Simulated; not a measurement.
## Single-point calculation of RhB2N3

- system: RhB2N3 (P-3m1, 6 atoms in the cell)
- method: DFT, r2SCAN+rVV10, plane waves, PAW, no spin polarisation

The structure was built on a prototype by a generator; it need not be a known phase. The geometry comes from this level: r2scan-rvv10. Figures and captions count atoms from 1; the log counts them from 0 in places.

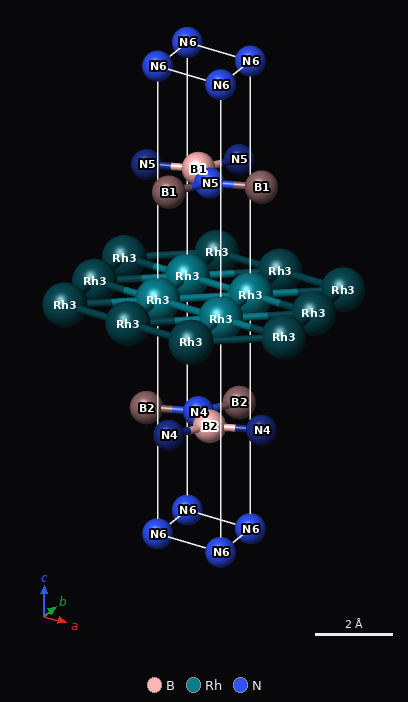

**Figure 1.** The structure (ball-and-stick view of the cell of the calculation, seen slightly off an axis; neighbours outside the cell are drawn fainter; atoms are numbered from 1 in the order of the input). An atom can appear more than once, as a periodic image.

### Input file
```yaml
crystal:
  lattice:
    - [2.4772308512, 0.0, 0.0]
    - [-1.2386154256, 2.1453448482, 0.0]
    - [0.0, 0.0, 12.6742808044]
  atoms:
    - { symbol: B, position: [0.3333333333, 0.6666666667, 0.7604321309] }
    - { symbol: B, position: [0.6666666667, 0.3333333333, 0.2395678691] }
    - { symbol: Rh, position: [0.0, 0.0, 0.5] }
    - { symbol: "N", position: [0.3333333333, 0.6666666667, 0.2406790194] }
    - { symbol: "N", position: [0.6666666667, 0.3333333333, 0.7593209806] }
    - { symbol: "N", position: [0.0, 0.0, 0.0] }
kpoints:
  mp_grid: { grid: [12, 12, 2] }
  band_path:
    path:
      - [0.0, 0.0, 0.0]
      - [0.5, 0.0, 0.0]
      - [0.3333333333, 0.3333333333, 0.0]
      - [0.0, 0.0, 0.5]
      - [0.5, 0.0, 0.5]
      - [0.3333333333, 0.3333333333, 0.5]
    npoints: 1
hamiltonian:
  xc: r2scan
  dispersion: rvv10
scf:
  occupations: { method: fermi_dirac, width: 0.03 }
  n_extra_bands: 5
output:
  forces: true
  stress: true
  eigenvalues: true
  write_density: true
  write_potential: true
  elf: true
  volumetric_format: npy
```

Launched with:
```bash
dft run input.yaml --threads 2 --pin off --max-ram 2211MiB --backend cpu --events-out ev --progress --plain --runs-dir out
```

### What the program printed
```
scf.n_extra_bands = 5 over 19 filled bands (N_el = 38.0): the run solves 24 bands
Engine: dft, x86_64-unknown-linux-gnu
Pseudopotentials: kind: paw
Pseudopotential: B, paw, valence charge 3, recommended cutoff 500 eV (meta_gga), B.paw
Pseudopotential: Rh, paw, valence charge 17, recommended cutoff 500 eV (meta_gga), Rh.paw
Pseudopotential: N, paw, valence charge 5, recommended cutoff 500 eV (meta_gga), N.paw
Functional definition: r2SCAN+rVV10
  parameter k0 = 0.174
  parameter k1 = 0.065
  parameter a1 = 4.9479
  exchange = r2scan_x(k0 = k0, k1 = k1, a1 = a1)
  correlation = r2scan_c + rvv10(11.95, 0.0093)
Crystal: 6 atoms, lattice volume = 67.358 Å³
Basis set: ecut = 500 eV, 1721 PW (Γ), exchange–correlation on 96×96×432 points (64 copies of the dense FFT grid, shifted against one another)
Bands: 24, of which v1, the nominal top of the filled ones, is band 19 counted from 1 (18 counted from 0)
Symmetry: 12 space group operations
Space group: P-3m1 (ITA 164), of the structure as read, at distance tolerance 4.1e-5 Å
k-points: 38 of 288
Non-local potential: B, projectors of the file, l = 0: 2, l = 1: 2, l = 2: 1
Non-local potential: Rh, projectors of the file, l = 0: 3, l = 1: 2, l = 2: 2, l = 3: 1
Non-local potential: N, projectors of the file, l = 0: 2, l = 1: 2, l = 2: 1
PAW form: soft (Blöchl's): semilocal exchange-correlation on the pseudo side does not see the compensation charge
rVV10 density: all electrons in the spheres
PAW frozen core: B, regenerated for the run's functional (the file was generated under x = pbe(κ = 0.804, μ = 0.2195149727645171), c = pbe(β = 0.06672455060314922))
PAW frozen core: Rh, regenerated for the run's functional (the file was generated under x = pbe(κ = 0.804, μ = 0.2195149727645171), c = pbe(β = 0.06672455060314922))
PAW frozen core: N, regenerated for the run's functional (the file was generated under x = pbe(κ = 0.804, μ = 0.2195149727645171), c = pbe(β = 0.06672455060314922))
PAW one-centre angular grid: B, 302 points (default); XC on 160 Gauss nodes
PAW one-centre angular grid: Rh, 590 points (default); XC on 160 Gauss nodes
PAW one-centre angular grid: N, 302 points (default); XC on 160 Gauss nodes
Initial density: superposition of atomic densities (neutral atoms: chi_scale 0, normalization atom), corrected by the library's trained network
Initial wavefunctions: pseudopotential atomic-orbital guess
Functional: x = r2scan, c = r2scan + rvv10(b = 11.95, C = 0.0093); τ floored in thin density (d = 2e-4 eV/Å³)
SCF iter   1: F=—  HF=-7878.015449 eV  |F-HF|=—  |Δ(HF+E_count)|=         —  Δρ=2.32e-2  dr2=2.71e0  dr2_τ=8.11e-1  ethr=1.77e-3  ⟨swp⟩=6.5  Hψ=4329  notcnv=0
preconditioner: auto → Kerker (q_TF=auto, 2.480 Å⁻¹)  [metal: Δε(μ)=0.002 eV  Ē_g=9.943 eV  σ=0.030 eV  W_gap=0.02  n_scr=10 (ndim 8)  ℏωp=24.8 eV  f_vac=0.000  D(μ)=6.05/eV (n_scr^D=82)]
SCF iter   2: F=—  HF=-7878.259325 eV  |F-HF|=—  |Δ(HF+E_count)|=   2.44e-1  Δρ=5.77e-2  dr2=1.13e1  dr2_τ=2.51e-1  ethr=1.77e-3  ⟨swp⟩=2.1  Hψ=1370  notcnv=0  defer=12  recentre
preconditioner: auto → none  [insulator: Δε(μ)=0.120 eV  Ē_g=9.923 eV  σ=0.030 eV  W_gap=0.74  n_scr=10 (ndim 8)  ℏωp=24.8 eV  f_vac=0.001  D(μ)=1.32/eV (n_scr^D=6)  ε∞_Penn≈7.2]
SCF iter   3: F=—  HF=-7878.128025 eV  |F-HF|=—  |Δ(HF+E_count)|=   1.31e-1  Δρ=2.56e-2  dr2=3.58e0  dr2_τ=1.17e-2  ethr=1.77e-3  ⟨swp⟩=2.0  Hψ=1045  notcnv=0  defer=12
SCF iter   4: F=—  HF=-7878.102667 eV  |F-HF|=—  |Δ(HF+E_count)|=   2.54e-2  Δρ=2.24e-2  dr2=1.31e0  dr2_τ=2.01e-2  ethr=1.77e-3  ⟨swp⟩=1.0  Hψ=1216  notcnv=0  defer=12
SCF iter   5: F=—  HF=-7878.077679 eV  |F-HF|=—  |Δ(HF+E_count)|=   2.50e-2  Δρ=1.17e-2  dr2=1.40e-1  dr2_τ=1.94e-3  ethr=1.77e-3  ⟨swp⟩=1.0  Hψ=900  notcnv=0  defer=12
SCF iter   6: F=—  HF=-7878.054696 eV  |F-HF|=—  |Δ(HF+E_count)|=   2.30e-2  Δρ=4.29e-3  dr2=5.89e-3  dr2_τ=1.72e-3  ethr=3.68e-4  ⟨swp⟩=2.3  Hψ=1344  notcnv=0  defer=11
SCF iter   7: F=—  HF=-7878.054978 eV  |F-HF|=—  |Δ(HF+E_count)|=   2.83e-4  Δρ=4.31e-3  dr2=4.23e-2  dr2_τ=8.40e-4  ethr=1.55e-5  ⟨swp⟩=2.4  Hψ=1382  notcnv=0  defer=10
SCF iter   8: F=—  HF=-7878.054600 eV  |F-HF|=—  |Δ(HF+E_count)|=   3.78e-4  Δρ=1.85e-3  dr2=1.11e-2  dr2_τ=1.53e-4  ethr=1.55e-5  ⟨swp⟩=1.8  Hψ=996  notcnv=0  defer=10
SCF iter   9: F=—  HF=-7878.054684 eV  |F-HF|=—  |Δ(HF+E_count)|=   8.44e-5  Δρ=2.06e-3  dr2=7.93e-3  dr2_τ=1.48e-4  ethr=1.55e-5  ⟨swp⟩=1.0  Hψ=902  notcnv=0  defer=10
SCF iter  10: F=—  HF=-7878.054625 eV  |F-HF|=—  |Δ(HF+E_count)|=   5.99e-5  Δρ=1.49e-3  dr2=4.27e-3  dr2_τ=2.20e-5  ethr=1.55e-5  ⟨swp⟩=1.0  Hψ=902  notcnv=0  defer=10
SCF iter  11: F=—  HF=-7878.054565 eV  |F-HF|=—  |Δ(HF+E_count)|=   5.92e-5  Δρ=2.92e-4  dr2=6.74e-5  dr2_τ=1.46e-6  ethr=1.12e-5  ⟨swp⟩=1.0  Hψ=902  notcnv=0  defer=10
SCF iter  12: F=—  HF=-7878.054561 eV  |F-HF|=—  |Δ(HF+E_count)|=   4.20e-6  Δρ=2.06e-4  dr2=1.15e-4  dr2_τ=1.09e-6  ethr=1.77e-7  ⟨swp⟩=1.2  Hψ=911  notcnv=0  defer=10
SCF iter  13: F=—  HF=-7878.054560 eV  |F-HF|=—  |Δ(HF+E_count)|=   1.32e-6  Δρ=7.54e-5  dr2=2.05e-5  dr2_τ=1.32e-7  ethr=1.77e-7  ⟨swp⟩=1.0  Hψ=902  notcnv=0  defer=10
SCF iter  14: F=-7878.054560 eV  HF=-7878.054560 eV  |F-HF|=5.17e-8  |Δ(HF+E_count)|=   2.29e-7  Δρ=6.85e-6  dr2=6.33e-8  dr2_τ=5.75e-9  ethr=2.63e-10  ⟨swp⟩=9.3  Hψ=6304  notcnv=0
SCF 1 converged in 14 iterations: F = -7878.054560 eV  dr2 = 6.33e-8
  greatest PAW one-centre occupation: 1.000 electrons in one spin orbital (limit 2), on the Rh atom at site 2 (counted from 0), in its partial waves of l = 1
```

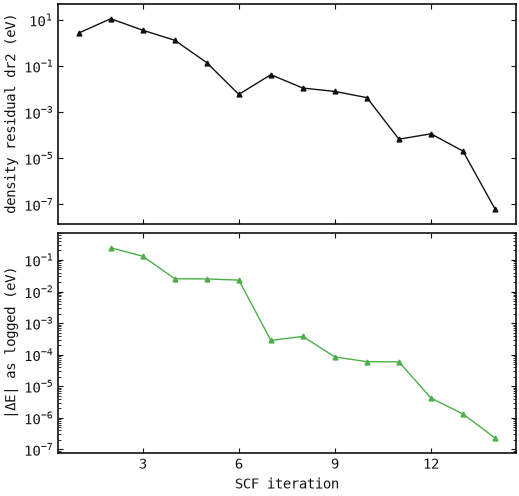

**Figure 2.** Convergence of the self-consistent field: density residual dr2 and size of the energy change against the SCF iteration. The residual falls unevenly and jumps up by a factor of two or more 2 times on the way down.

```
NSCF: frozen V_eff on 6 k-points
SCF converged after 14 iterations
Free energy (F): -7878.054560 eV
Harris-Foulkes:  -7878.054560 eV  (|F-HF|=5.17e-8)
Internal energy: -7878.038845 eV  (E = F + TS)
E sigma→0 (E₀):  -7878.046702 eV
Entropy (-TS):   -0.015715 eV (-2.619 meV/atom)
Fermi energy:    6.714481 eV
--- Per-component energies (eV) ---
  E_band       = -368.891884
  E_kinetic    = 1056.116777
  E_local      = -5800.698542  (includes V_loc(G=0)·N_el)
  E_nonlocal   = 520.005977
  E_hartree    = 2398.274512
  E_xc         = -449.205613
  E_vxc        = -641.676686  (∫ρ·V_xc dr)
  E_paw        = -4151.454802  (= ΣΔE_a)
  E_vpaw       = -339.968271  (= ΣTr[D̂ρ^β])
  E_aug_tail   = 0.000472  (compensation charges beyond the density's cutoff)
  E_vtau       = 40.797055  (kinetic-family band-sum trace: ∫τ·v_τ [+ j·A + Jᵃ·Aᵃ] dr)
  E_ewald      = -1450.582088
  E_core_change = -0.495537  (= ΣΔE_core)
  E_smearing   = -0.015715  (= −TS)
  E_closure    = 0.000000  (closes the sum)
  Σ components = -7878.054560   (vs F -7878.054560, Δ=0.00e0)
--- Forces (eV/Å), atoms counted from 1 ---
  atom   1  B      0.00000000     0.00000000    -0.00294852
  atom   2  B      0.00000000    -0.00000000     0.00294852
  atom   3  Rh    -0.00000000    -0.00000000     0.00000000
  atom   4  N     -0.00000000     0.00000000    -0.00289945
  atom   5  N     -0.00000000    -0.00000000     0.00289945
  atom   6  N      0.00000000    -0.00000000     0.00000000
  max |Σ_I F_I| component: 1.30e-16 eV/Å
--- Stress (GPa, compression-positive) ---
       -0.004295       0.000000      -0.000000
        0.000000      -0.004295      -0.000000
       -0.000000      -0.000000      -0.006658
  P = ⅓ Tr σ = -0.0051 GPa (-0.051 kbar)
--- Band table (eV; the first three rows and the last of 38) ---
  k-point 0: bands = ["-73.8583", "-40.5996", "-40.3798", "-40.3798", "-12.4300", "-12.4248", "-8.3361", "0.2329", "0.6218", "0.9417", "4.0752", "4.0752", "4.7735", "4.9907", "5.1096", "5.1096", "5.1098", "5.1098", "7.5628", "7.5628", "9.1191", "9.6604", "9.6604", "15.1592"]
  k-point 1: bands = ["-73.8583", "-40.5997", "-40.3798", "-40.3798", "-12.4287", "-12.4261", "-8.3361", "0.1733", "0.8107", "0.8277", "4.0751", "4.0751", "4.4479", "5.1096", "5.1096", "5.1098", "5.1098", "5.3615", "7.5628", "7.5628", "9.0084", "9.6604", "9.6604", "15.7853"]
  k-point 2: bands = ["-73.8433", "-40.5867", "-40.4713", "-40.4008", "-12.2874", "-12.2825", "-8.1933", "0.5238", "0.8105", "1.1830", "3.8797", "4.3394", "4.4882", "4.5007", "4.8331", "4.8336", "4.9146", "5.1405", "6.7491", "7.4951", "9.2163", "9.5627", "9.9716", "15.3863"]
  k-point 37: bands = ["-73.6028", "-41.2977", "-41.2977", "-40.3793", "-8.5419", "-8.5419", "-4.9239", "-1.9133", "-1.9043", "-1.0891", "-1.0891", "3.9752", "3.9752", "4.0585", "4.0585", "4.8598", "4.8598", "6.4431", "6.4925", "6.4925", "7.1031", "11.8293", "11.8293", "17.7107"]
```

### File rho_z.tsv
```
# z_ang	rho[e/angstrom^3]
# format = dft-planar-average/11
# lattice	2.477230851	0.000000000	0.000000000
# lattice	-1.238615426	2.145344848	0.000000000
# lattice	0.000000000	0.000000000	12.674280804
# sites	6
# site	5	0.000000000	1.430229899	9.637930360
# site	5	1.238615426	0.715114949	3.036350445
# site	45	0.000000000	0.000000000	6.337140402
# site	7	0.000000000	1.430229899	3.050433476
# site	7	1.238615426	0.715114949	9.623847329
# site	7	0.000000000	0.000000000	0.000000000
0.000000	8.014080e-1
0.117354	7.878123e-1
0.234709	7.308726e-1
0.352063	6.177808e-1
0.469418	4.749157e-1
0.586772	3.416973e-1
0.704127	2.373837e-1
0.821481	1.624505e-1
0.938836	1.112839e-1
1.056190	7.753792e-2
1.173545	5.602920e-2
1.290899	4.340004e-2
1.408253	3.765460e-2
1.525608	3.786565e-2
1.642962	4.414240e-2
1.760317	5.775008e-2
1.877671	8.109711e-2
1.995026	1.178901e-1
2.112380	1.733538e-1
2.229735	2.548108e-1
2.347089	3.708428e-1
2.464443	5.291114e-1
2.581798	7.288651e-1
2.699152	9.465899e-1
2.816507	1.138876e0
2.933861	1.266355e0
3.051216	1.308195e0
3.168570	1.259614e0
3.285925	1.127543e0
3.403279	9.337258e-1
3.520634	7.173651e-1
3.637988	5.210092e-1
3.755342	3.668624e-1
3.872697	2.546346e-1
3.990051	1.763863e-1
4.107406	1.234618e-1
4.224760	8.888514e-2
4.342115	6.749278e-2
4.459469	5.600843e-2
4.576824	5.218076e-2
4.694178	5.493967e-2
4.811533	6.430726e-2
4.928887	8.085391e-2
5.046241	1.069701e-1
5.163596	1.457475e-1
5.280950	2.052212e-1
5.398305	2.960480e-1
5.515659	4.459667e-1
5.633014	6.990266e-1
5.750368	1.070288e0
5.867723	1.535423e0
5.985077	2.039167e0
6.102431	2.505331e0
6.219786	2.847032e0
6.337140	2.974971e0
6.454495	2.847032e0
6.571849	2.505331e0
6.689204	2.039167e0
6.806558	1.535423e0
6.923913	1.070288e0
7.041267	6.990266e-1
7.158622	4.459667e-1
7.275976	2.960480e-1
7.393330	2.052212e-1
7.510685	1.457475e-1
7.628039	1.069701e-1
7.745394	8.085391e-2
7.862748	6.430726e-2
7.980103	5.493967e-2
8.097457	5.218076e-2
8.214812	5.600843e-2
8.332166	6.749278e-2
8.449521	8.888514e-2
8.566875	1.234618e-1
8.684229	1.763863e-1
8.801584	2.546346e-1
8.918938	3.668624e-1
9.036293	5.210092e-1
9.153647	7.173651e-1
9.271002	9.337258e-1
9.388356	1.127543e0
9.505711	1.259614e0
9.623065	1.308195e0
9.740420	1.266355e0
9.857774	1.138876e0
9.975128	9.465899e-1
10.092483	7.288651e-1
10.209837	5.291114e-1
10.327192	3.708428e-1
10.444546	2.548108e-1
10.561901	1.733538e-1
10.679255	1.178901e-1
10.796610	8.109711e-2
10.913964	5.775008e-2
11.031318	4.414240e-2
11.148673	3.786565e-2
11.266027	3.765460e-2
11.383382	4.340004e-2
11.500736	5.602920e-2
11.618091	7.753792e-2
11.735445	1.112839e-1
11.852800	1.624505e-1
11.970154	2.373837e-1
12.087509	3.416973e-1
12.204863	4.749157e-1
12.322217	6.177808e-1
12.439572	7.308726e-1
12.556926	7.878123e-1
```

### File v_z.tsv
```
# z_ang	v_es[eV]	v_tot[eV]
# format = dft-planar-average/11
# xc	r2scan
# density_cutoff_ev	2500
# datasets	B=:simpson_from_first_knot:soft:shift=0	Rh=:simpson_from_first_knot:soft:shift=0	N=:simpson_from_first_knot:soft:shift=0
# lattice	2.477230851	0.000000000	0.000000000
# lattice	-1.238615426	2.145344848	0.000000000
# lattice	0.000000000	0.000000000	12.674280804
# sites	6
# site	5	0.000000000	1.430229899	9.637930360
# site	5	1.238615426	0.715114949	3.036350445
# site	45	0.000000000	0.000000000	6.337140402
# site	7	0.000000000	1.430229899	3.050433476
# site	7	1.238615426	0.715114949	9.623847329
# site	7	0.000000000	0.000000000	0.000000000
0.000000	-3.427721e0	-1.730253e1
0.117354	-2.687546e0	-1.650895e1
0.234709	-6.113494e-1	-1.420847e1
0.352063	2.373751e0	-1.056149e1
0.469418	5.670874e0	-6.266335e0
0.586772	8.657096e0	-2.200911e0
0.704127	1.080880e1	1.136290e0
0.821481	1.196286e1	3.481806e0
0.938836	1.255765e1	5.214050e0
1.056190	1.292257e1	6.647014e0
1.173545	1.308906e1	7.456210e0
1.290899	1.311862e1	7.628958e0
1.408253	1.303471e1	7.289314e0
1.525608	1.285925e1	6.831382e0
1.642962	1.258482e1	6.890682e0
1.760317	1.220227e1	6.637139e0
1.877671	1.167028e1	5.454616e0
1.995026	1.093435e1	3.419140e0
2.112380	9.899537e0	8.796211e-1
2.229735	8.521157e0	-1.958360e0
2.347089	6.269987e0	-5.746928e0
2.464443	2.445269e0	-1.095540e1
2.581798	-2.708355e0	-1.747071e1
2.699152	-8.233905e0	-2.406365e1
2.816507	-1.301962e1	-2.967238e1
2.933861	-1.617351e1	-3.324493e1
3.051216	-1.718112e1	-3.430819e1
3.168570	-1.590403e1	-3.294813e1
3.285925	-1.251411e1	-2.905979e1
3.403279	-7.576689e0	-2.333610e1
3.520634	-2.040657e0	-1.671075e1
3.637988	2.966343e0	-1.035395e1
3.755342	6.557085e0	-5.366252e0
3.872697	8.601637e0	-1.839040e0
3.990051	9.830182e0	8.323164e-1
4.107406	1.070318e1	3.051674e0
4.224760	1.125626e1	4.688664e0
4.342115	1.158859e1	5.306043e0
4.459469	1.174682e1	5.385515e0
4.576824	1.176720e1	5.498098e0
4.694178	1.165326e1	5.439195e0
4.811533	1.140375e1	4.922019e0
4.928887	1.098983e1	4.164336e0
5.046241	1.037530e1	2.917806e0
5.163596	9.488377e0	9.603343e-1
5.280950	8.230946e0	-1.380376e0
5.398305	6.286038e0	-4.532399e0
5.515659	3.166915e0	-8.974254e0
5.633014	-1.240662e0	-1.485311e1
5.750368	-6.541271e0	-2.180689e1
5.867723	-1.205463e1	-2.900280e1
5.985077	-1.706547e1	-3.543394e1
6.102431	-2.099748e1	-4.040458e1
6.219786	-2.347529e1	-4.354900e1
6.337140	-2.431769e1	-4.460383e1
6.454495	-2.347529e1	-4.354900e1
6.571849	-2.099748e1	-4.040458e1
6.689204	-1.706547e1	-3.543394e1
6.806558	-1.205463e1	-2.900280e1
6.923913	-6.541271e0	-2.180689e1
7.041267	-1.240662e0	-1.485311e1
7.158622	3.166915e0	-8.974254e0
7.275976	6.286038e0	-4.532399e0
7.393330	8.230946e0	-1.380376e0
7.510685	9.488377e0	9.603343e-1
7.628039	1.037530e1	2.917806e0
7.745394	1.098983e1	4.164336e0
7.862748	1.140375e1	4.922019e0
7.980103	1.165326e1	5.439195e0
8.097457	1.176720e1	5.498098e0
8.214812	1.174682e1	5.385515e0
8.332166	1.158859e1	5.306043e0
8.449521	1.125626e1	4.688664e0
8.566875	1.070318e1	3.051674e0
8.684229	9.830182e0	8.323164e-1
8.801584	8.601637e0	-1.839040e0
8.918938	6.557085e0	-5.366252e0
9.036293	2.966343e0	-1.035395e1
9.153647	-2.040657e0	-1.671075e1
9.271002	-7.576689e0	-2.333610e1
9.388356	-1.251411e1	-2.905979e1
9.505711	-1.590403e1	-3.294813e1
9.623065	-1.718112e1	-3.430819e1
9.740420	-1.617351e1	-3.324493e1
9.857774	-1.301962e1	-2.967238e1
9.975128	-8.233905e0	-2.406365e1
10.092483	-2.708355e0	-1.747071e1
10.209837	2.445269e0	-1.095540e1
10.327192	6.269987e0	-5.746928e0
10.444546	8.521157e0	-1.958360e0
10.561901	9.899537e0	8.796211e-1
10.679255	1.093435e1	3.419140e0
10.796610	1.167028e1	5.454616e0
10.913964	1.220227e1	6.637139e0
11.031318	1.258482e1	6.890682e0
11.148673	1.285925e1	6.831382e0
11.266027	1.303471e1	7.289314e0
11.383382	1.311862e1	7.628958e0
11.500736	1.308906e1	7.456210e0
11.618091	1.292257e1	6.647014e0
11.735445	1.255765e1	5.214050e0
11.852800	1.196286e1	3.481806e0
11.970154	1.080880e1	1.136290e0
12.087509	8.657096e0	-2.200911e0
12.204863	5.670874e0	-6.266335e0
12.322217	2.373751e0	-1.056149e1
12.439572	-6.113494e-1	-1.420847e1
12.556926	-2.687546e0	-1.650895e1
```

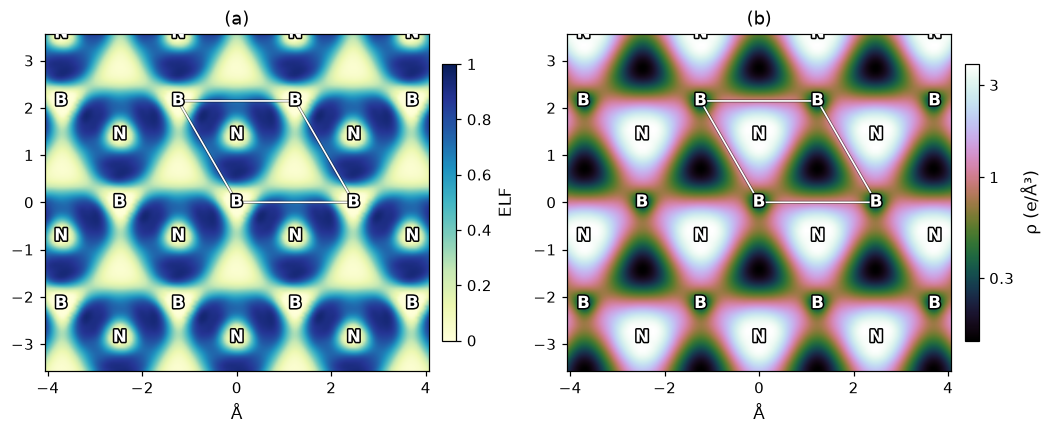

**Figure 3.** (a) ELF; (b) valence electron density on the (001) plane of the conventional cell. Away from the nuclei the density in this plane falls to 0.14 e/Å³ at its lowest. Core electrons are frozen (PAW), so the fields are smoothed inside the atomic spheres.

### Summary

- outcome: converged
- space group (tolerance 0.01 Å): P-3m1 (164)
- electrons treated: 38
- free energy: −7878.0546 eV
- Fermi energy: 6.714 eV
- band gap: none (metallic)
- pressure: −0.01 GPa
- largest force (length of the vector): 0.003 eV/Å
- hardware: 2 threads of Intel Xeon (Granite Rapids), 32 GiB of memory available, shared host
- wall time: 6.9 s (CPU time 13 s)
- peak memory: 0.73 GiB
